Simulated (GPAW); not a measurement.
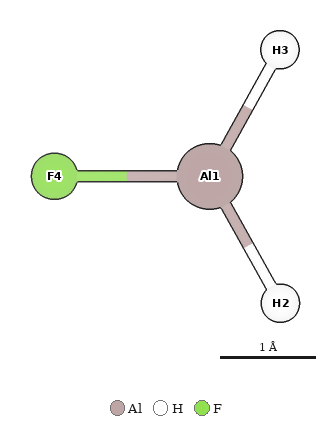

Figure 1. The input geometry (ball-and-stick view, seen on its broad side; atoms are numbered from 1 in the order of the input). Sticks mark near contacts.

# Excited-state calculation, with input and output: AlH2F

System: AlH2F, SMILES [H][Al]([H])[F].
Method: RT-TDDFT (LDA (PW92))/dzp, RKS, scalar-relativistic datasets (GPAW 26.7.0).

The geometry comes from this level: GFN2-xTB. Figures and captions count atoms from 1; the log counts them from 0 in places.

The program's output
```
___ ___ ___ _ _ _
 |   |   |_  | | | |
 | | | | | . | | | |
 |__ |  _|___|_____|  26.7.0
 |___|_|

units:  Angstrom and eV
cores:  1
OpenMP: False

Versions:
  Python: 3.12.14
  ASE:    3.29.0
  Numpy:  2.5.5
  Scipy:  1.18.1
  Libxc:  7.0.0

        _gpaw.cpython-312-aarch64-linux-gnu.so

Input parameters:
  basis: dzp
  convergence: {density: 1e-08}
  h: 0.3
  maxiter: 200
  mode: lcao
  symmetry: off

System changes: positions, numbers, cell, pbc, initial_charges, initial_magmoms

Initialize ...

species:
  Al:
    name:    Aluminium
    Z:       13.0
    valence: 3
    core:    10
    charge:  0.0  # [|e|]
    file:    Al.LDA.gz
    compensation charges:
      type: gauss
      rc: 0.34  # [Å]
      lmax: 2
    cutoffs:
      filter: 1.91  # [Å]
      core: 2.36  # [Å]
    projectors
    | kind |    occ | energy [eV] | rcut [Å] |
    |------|--------|-------------|----------|
    |   3s |  2.000 |      -7.830 |    1.085 |
    |   3p |  1.000 |      -2.783 |    1.085 |
    |    s |        |      19.382 |    1.085 |
    |    p |        |      24.428 |    1.085 |
    |    d |        |       0.000 |    1.085 |

    LCAO basis set for Al:
      Name: dzp
      File: Al.dzp.basis.gz
      Number of radial functions: 5
      Number of spherical harmonics: 13
        l=0, rc=7.8750 Bohr: 3s-sz confined orbital
        l=1, rc=10.4219 Bohr: 3p-sz confined orbital
        l=0, rc=4.6094 Bohr: 3s-dz split-valence wave
        l=1, rc=6.2812 Bohr: 3p-dz split-valence wave
        l=2, rc=10.4219 Bohr: d-type Gaussian polarization
      Number of RI-basis functions 0

  H:
    name:    Hydrogen
    Z:       1.0
    valence: 1
    core:    0
    charge:  0.0  # [|e|]
    file:    H.LDA.gz
    compensation charges:
      type: gauss
      rc: 0.15  # [Å]
      lmax: 2
    cutoffs:
      filter: 0.85  # [Å]
      core: 0.53  # [Å]
    projectors
    | kind |    occ | energy [eV] | rcut [Å] |
    |------|--------|-------------|----------|
    |   1s |  1.000 |      -6.353 |    0.476 |
    |    s |        |      20.858 |    0.476 |
    |    p |        |       0.000 |    0.476 |

    LCAO basis set for H:
      Name: dzp
      File: H.dzp.basis.gz
      Number of radial functions: 3
      Number of spherical harmonics: 5
        l=0, rc=6.4219 Bohr: 1s-sz confined orbital
        l=0, rc=3.6094 Bohr: 1s-dz split-valence wave
        l=1, rc=6.4219 Bohr: p-type Gaussian polarization
      Number of RI-basis functions 0

  F:
    name:    Fluorine
    Z:       9.0
    valence: 7
    core:    2
    charge:  0.0  # [|e|]
    file:    F.LDA.gz
    compensation charges:
      type: gauss
      rc: 0.20  # [Å]
      lmax: 2
    cutoffs:
      filter: 1.14  # [Å]
      core: 0.74  # [Å]
    projectors
    | kind |    occ | energy [eV] | rcut [Å] |
    |------|--------|-------------|----------|
    |   2s |  2.000 |     -29.647 |    0.635 |
    |   2p |  5.000 |     -11.293 |    0.635 |
    |    s |        |      -2.435 |    0.635 |
    |    p |        |      15.918 |    0.635 |
    |    d |        |       0.000 |    0.635 |

    LCAO basis set for F:
      Name: dzp
      File: F.dzp.basis.gz
      Number of radial functions: 5
      Number of spherical harmonics: 13
        l=0, rc=3.8594 Bohr: 2s-sz confined orbital
        l=1, rc=4.8750 Bohr: 2p-sz confined orbital
        l=0, rc=2.0156 Bohr: 2s-dz split-valence wave
        l=1, rc=2.6094 Bohr: 2p-dz split-valence wave
        l=2, rc=4.8750 Bohr: d-type Gaussian polarization
      Number of RI-basis functions 0

Reference energy: -9301.638016  # eV

Spin-paired calculation

Convergence criteria:
 Maximum [total energy] change in last 3 cyles: 0.0005 eV / valence electron
 Maximum integral of absolute [dens]ity change: 1e-08 electrons / valence electron
 Maximum integral of absolute [eigenst]ate change: 4e-08 eV^2 / valence electron
 Maximum number of scf [iter]ations: 200
 (Square brackets indicate name in SCF output, whereas a 'c' in
 the SCF output indicates the quantity has converged.)

Symmetries present (total): 1

  ( 1  0  0)
  ( 0  1  0)
  ( 0  0  1)

1 k-point (Gamma)
1 k-point in the irreducible part of the Brillouin zone
       k-points in crystal coordinates                weights
   0:     0.00000000    0.00000000    0.00000000          1/1

Wave functions: LCAO
  Diagonalizer: Serial LAPACK
  Atomic Correction: dense with blas
  Data-type: float

Occupation numbers: # Zero width

Eigensolver
   LCAO using direct dense diagonalizer

Densities:
  Coarse grid: 40*44*32 grid
  Fine grid: 80*88*64 grid
  Total Charge: 0.000000

Density mixing:
  Method: separate
  Backend: msr1
  Linear mixing parameter: 0.05
  old densities: 10
  Width of damping distribution: 1.1
  Damping of long wavelength oscillations: 1  # (no daming)

Hamiltonian:
  XC and Coulomb potentials evaluated on a 80*88*64 grid
  Using the LDA Exchange-Correlation functional
  Interpolation: tri-quintic (5. degree polynomial)
  Poisson solver: FastPoissonSolver using
    Stencil: 6*3+1=19 point O(h^6) finite-difference Laplacian
    FFT axes: []
    FST axes: [np.int64(2), np.int64(0), np.int64(1)]

Memory estimate:
  Process memory now: 156.94 MiB
  Calculator: 29.22 MiB
    Density: 19.80 MiB
      Arrays: 10.70 MiB
      Localized functions: 1.16 MiB
      Mixer: 7.93 MiB
    Hamiltonian: 7.09 MiB
      Arrays: 7.00 MiB
      XC: 0.00 MiB
      Poisson: 0.00 MiB
      vbar: 0.09 MiB
    Wavefunctions: 2.33 MiB
      C [qnM]: 0.00 MiB
      S, T [2 x qmm]: 0.02 MiB
      P [aqMi]: 0.00 MiB
      BasisFunctions: 2.30 MiB
      Eigensolver: 0.00 MiB

Total number of cores used: 1

Number of atoms: 4
Number of atomic orbitals: 36
Number of bands in calculation: 10
Number of valence electrons: 12
Bands to converge: occupied

... initialized

Initializing position-dependent things.

Density initialized from atomic densities
         .-----------------------------.
        /|                             |
       / |                             |
      /  |                             |
     /   |                             |
    /    |                             |
   /     |                             |
  /      |                             |
 *       |                             |
 |       |        H                    |
 |       |         Al  H               |
 |       |      F                      |
 |       .-----------------------------.
 |      /                             /
 |     /                             /
 |    /                             /
 |   /                             /
 |  /                             /
 | /                             /
 |/                             /
 *-----------------------------*

Atomic positions and initial magnetic moments

Positions:
   0 Al     5.847120    6.406310    5.020360    ( 0.0000,  0.0000,  0.0000)
   1 H      7.374430    6.355760    5.033500    ( 0.0000,  0.0000,  0.0000)
   2 H      5.088530    7.732450    5.000000    ( 0.0000,  0.0000,  0.0000)
   3 F      5.000000    5.000000    5.023820    ( 0.0000,  0.0000,  0.0000)

Unit cell:
           periodic     x           y           z      points  spacing
  1. axis:    no    12.374430    0.000000    0.000000    40     0.3094
  2. axis:    no     0.000000   12.732450    0.000000    44     0.2894
  3. axis:    no     0.000000    0.000000   10.033500    32     0.3135

  Lengths:  12.374430  12.732450  10.033500
  Angles:   90.000000  90.000000  90.000000

Effective grid spacing dv^(1/3) = 0.3039

iter:   1 00:00:01   -13.570158        c
iter:   2 00:00:01   -13.358186        c -0.73
iter:   3 00:00:01   -12.321464        c -0.76
iter:   4 00:00:01   -12.310652        c -1.48
iter:   5 00:00:01   -12.309484        c -1.96
iter:   6 00:00:01   -12.309417c       c -2.34
iter:   7 00:00:02   -12.309409c       c -3.03
iter:   8 00:00:02   -12.309414c       c -3.94
iter:   9 00:00:02   -12.309413c       c -4.26
iter:  10 00:00:02   -12.309413c       c -5.32
iter:  11 00:00:02   -12.309413c       c -5.56
iter:  12 00:00:02   -12.309413c       c -6.31
iter:  13 00:00:02   -12.309413c       c -7.36
iter:  14 00:00:02   -12.309413c       c -7.74
iter:  15 00:00:02   -12.309413c       c -8.34c

Converged after 15 iterations.

Dipole moment: (0.141631, 0.233252, 0.000841) |e|*Ang

Energy contributions relative to reference atoms: (reference = -9301.638016)

Kinetic:        +23.373682
Potential:      -18.683767
External:        +0.000000
XC:             -16.412295
Entropy (-ST):   +0.000000
Local:           -0.587033
SIC:             +0.000000
--------------------------
Free energy:    -12.309413
Extrapolated:   -12.309413

 Band  Eigenvalues  Occupancy
    0    -28.10377    2.00000
    1    -11.35444    2.00000
    2     -9.63564    2.00000
    3     -9.59797    2.00000
    4     -9.26651    2.00000
    5     -7.33572    2.00000
    6     -2.18928    0.00000
    7     -0.42555    0.00000
    8      1.14791    0.00000
    9      2.94696    0.00000

Fermi level: -4.76250

Gap: 5.146 eV
Transition (v -> c):
  (s=0, k=0, n=5, [0.00, 0.00, 0.00]) -> (s=0, k=0, n=6, [0.00, 0.00, 0.00])
No difference between direct/indirect transitions
Writing to gs.gpw (mode='all')

Calculating photoabsorption spectrum from file "dm.dat"
Sinc contamination 0.0007369116488586677
Sinc contamination 0.00073691
Calculated photoabsorption spectrum saved to file "spec.dat"
peak at   7.50 eV, S = 0.2024 / eV
peak at   9.70 eV, S = 0.5424 / eV
peak at  14.30 eV, S = 0.5900 / eV
peak at  16.40 eV, S = 0.5320 / eV
peak at  18.00 eV, S = 0.9397 / eV
```

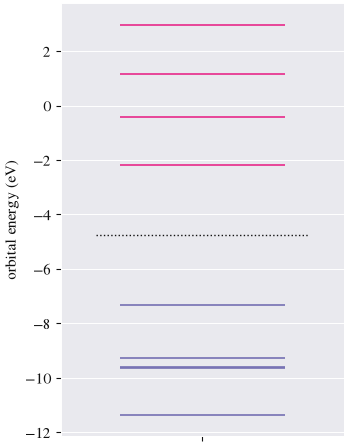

Figure 2. Orbital energies near the frontier; the dotted line parts filled from empty levels, and levels within 0.02 eV of each other stand side by side. Highest filled −7.34 eV, lowest empty −2.19 eV, 5.15 eV apart.

This output came from the following input.

Input (rt.py)
```python
import numpy as np
from ase import Atoms
from gpaw import GPAW
from gpaw.lcaotddft import LCAOTDDFT
from gpaw.lcaotddft.dipolemomentwriter import DipoleMomentWriter
from gpaw.tddft.spectrum import photoabsorption_spectrum

# Set up the molecule
mol = Atoms(["Al", "H", "H", "F"],
    positions=[[  0.019600,   0.032680,   0.000940],
               [  1.546910,  -0.017870,   0.014080],
               [ -0.738990,   1.358820,  -0.019420],
               [ -0.827520,  -1.373630,   0.004400]])
mol.center(vacuum=5.0)

# Calculator
calculator = GPAW(mode="lcao",
                  basis="dzp",
                  h=0.3,
                  xc="LDA",
                  convergence={"density": 1e-08},
                  maxiter=200,
                  symmetry="off",
                  legacy_gpaw=True,
                  txt="-")
mol.calc = calculator
mol.get_potential_energy()
calculator.write("gs.gpw", mode="all")

# Time propagation after a weak kick
td = LCAOTDDFT("gs.gpw", txt="td.txt")
DipoleMomentWriter(td, "dm.dat")
td.absorption_kick([0.0, 0.0, 1e-05])
td.propagate(20, 250)
photoabsorption_spectrum("dm.dat", "spec.dat", width=0.5, e_max=20, delta_e=0.1)
spec = np.loadtxt("spec.dat")
w, strength = spec[:, 0], spec[:, 3]
for i in range(1, len(w) - 1):
    if strength[i] > max(strength[i - 1], strength[i + 1], 0.02 * strength.max()):
        print(f'peak at {w[i]:6.2f} eV, S = {strength[i]:.4f} / eV')
```

Launch command:
```bash
python rt.py > rt.log
```

Key numbers

- outcome: converged
- energy relative to the program's reference atoms: −12.3094 eV
- basis functions: 36
- HOMO: −7.34 eV
- LUMO: −2.19 eV
- dipole moment: 1.31 D
- hardware: 1 thread of Arm Neoverse V1, 24 GiB of memory available, shared host
- wall time: 47 s
- peak memory: 0.21 GiB

On so coarse a grid the energy depends on the position of the molecule, which gives spurious forces.
